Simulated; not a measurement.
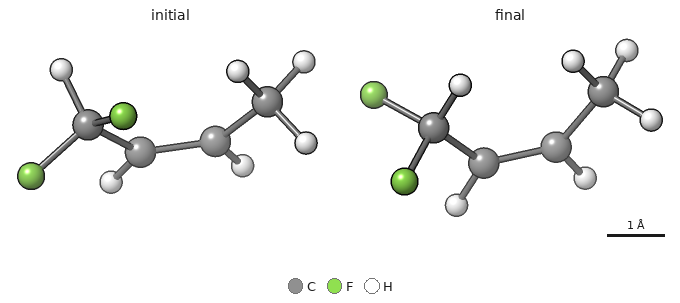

The structure of C$_{4}$H$_{6}$F$_{2}$ before (left) and after (right) a relaxation, at one scale.

Style: ball-and-stick. Shown from a free direction.

The start comes from PBE-D4/def2-SVP.

Computed with RKS PBE0-D4/def2-TZVP. (force threshold 0.005 eV/Å; at most 150 steps)

What changed between the two?

Answer. The largest move after the best rigid fit is that of an F atom, 1.61 Å. Largest moves by element: F 1.61 Å, H 1.45 Å, C 0.25 Å. Some distances before and after: C–H 1.118 → 1.092 Å, C–C 1.349 → 1.328 Å, C–C 1.502 → 1.483 Å, C–F 1.374 → 1.364 Å. Bond angles that change, for instance: C–C–F 112.6° → 110.0°, C–C–C 128.2° → 125.8°, C–C–H 112.7° → 114.8°. Among other motions, groups turn about C–C by about 95°. Over 33 accepted moves (36 points after the start) the energy falls by 2.92 kcal/mol. The largest force component goes from 0.71 to 0.0048 eV/Å. The line search rejected the trial steps at points 16, 19, 31 of the run, counted from 0.

A run of the PBE0-D4/def2-TZVP relaxation behind this (12 atoms in its input) took 2 min (wall time) on 4 threads of Intel Xeon Platinum 8259CL. The command was `dft run in.yaml --threads 4 --pin off --events-out ev --progress --plain --max-ram 10444MiB`. The host was shared with other jobs. The program was a development build.
